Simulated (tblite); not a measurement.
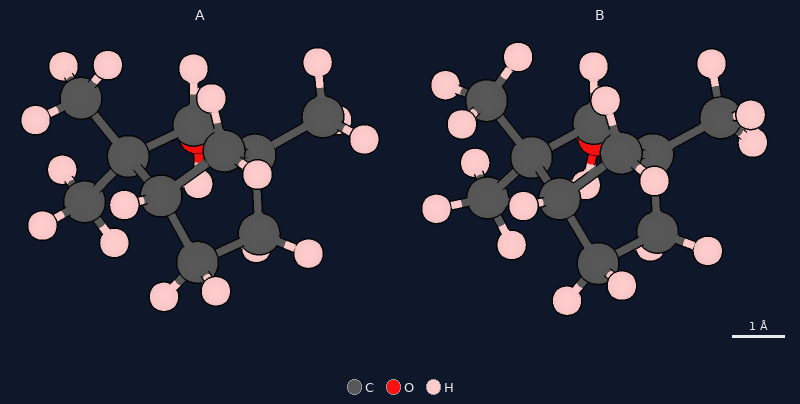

Two geometries of C₁₀H₁₈O, drawn at one scale. One is the start of a relaxation, the other its converged end. A ball-and-stick model, seen face on.

Theory: tblite 0.8.0, GFN2-xTB geometry optimisation, gas phase. 

Which one is relaxed?

Answer. Structure A is the relaxed one. The largest moves after the best rigid fit, 0.69 Å, are those of H atoms. Largest moves by element: H 0.69 Å, C 0.13 Å, O 0.05 Å. Some distances before and after: C–C 1.501 → 1.550 Å, C–H 1.136 → 1.088 Å, C–C 1.520 → 1.566 Å, C–C 1.487 → 1.529 Å. Among the angles between lasting bonds that change: O–C–H 110.7° → 103.6°, H–C–H 113.7° → 107.2°, H–C–H 114.7° → 109.1°. Among other motions, torsion angles change about C–C by about 35°, C–C by about 30°. The energy falls by 0.921 eV in 95 geometry steps.

Cost: the GFN2-xTB geometry optimisation behind this (29 atoms in its input) took 1 s on one thread of Arm Neoverse V1, with a peak memory of 0.18 GiB. The host was shared with other jobs.
